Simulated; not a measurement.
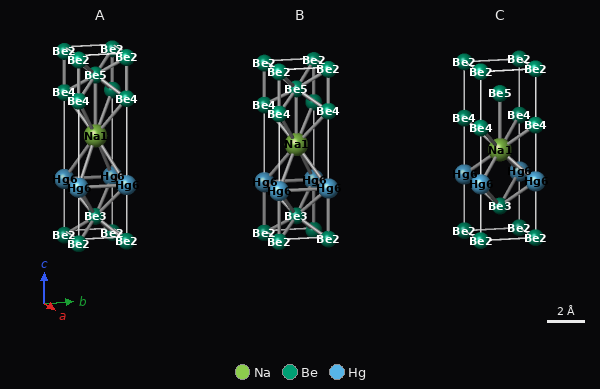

3 geometries from one relaxation of crystalline NaBe$_{4}$Hg (a generated structure, set up in P4mm) (coarse preliminary run), in shuffled order. The picture is a ball-and-stick view of the cell of the calculation, seen slightly off an axis.

Level of theory: DFT PBE, scalar-relativistic, plane waves, PAW. Settings: plane-wave cutoff 420 eV; k-point mesh 6 × 6 × 2; occupations gaussian; smearing width 0.1 eV; no spin polarisation; cell and atoms relaxed; force threshold 0.04 eV/Å; at most 70 steps.

**Put them in the order of the run, from the start to the converged end.**

C, B, A. They are steps 0, 4, 8, at +469 meV per atom, +28.5 meV per atom relative to the last. Over 7 accepted moves (8 points after the start) the energy falls by 469 meV per atom. Largest force component: 1.7 eV/Å at the start, 0.031 eV/Å at the end. Pressure: −7.76 GPa at the start and 0.05 GPa at the end. At 1 point the geometry stayed and the basis and grid were re-selected for the new cell (energy shift of 0.2 meV per atom at most each time). The atom that moves furthest relative to the cell is Be4 (0.89 Å along +c). By element the largest moves are Be 0.89 Å, Hg 0.54 Å, Na 0.34 Å. Cell: a = b 3.176 → 2.777 Å (−12.6 %), c 9.529 → 10.370 Å (+8.8 %). Volume −16.8 %. Some distances before and after: Be2–Be4 3.176 → 2.319 Å, Be3–Be5 3.176 → 2.386 Å, Na1–Hg6 2.751 → 3.269 Å, Be2–Be5 2.751 → 2.280 Å. New bonds form, among them: Be2–Be4 (3.18 → 2.32 Å), Be2–Be5 (2.75 → 2.28 Å). Bond angles that change, for instance: Na1–Be4–Na1 109.5° → 81.7°, Hg6–Be3–Hg6 109.5° → 90.6°, Na1–Be4–Na1 70.5° → 55.1°. The space group stays P4mm (No. 99). The run took 36 s on 1 thread of Intel(R) Xeon(R) Processor @ 2.70GHz (shared host), peak memory 0.38 GiB.
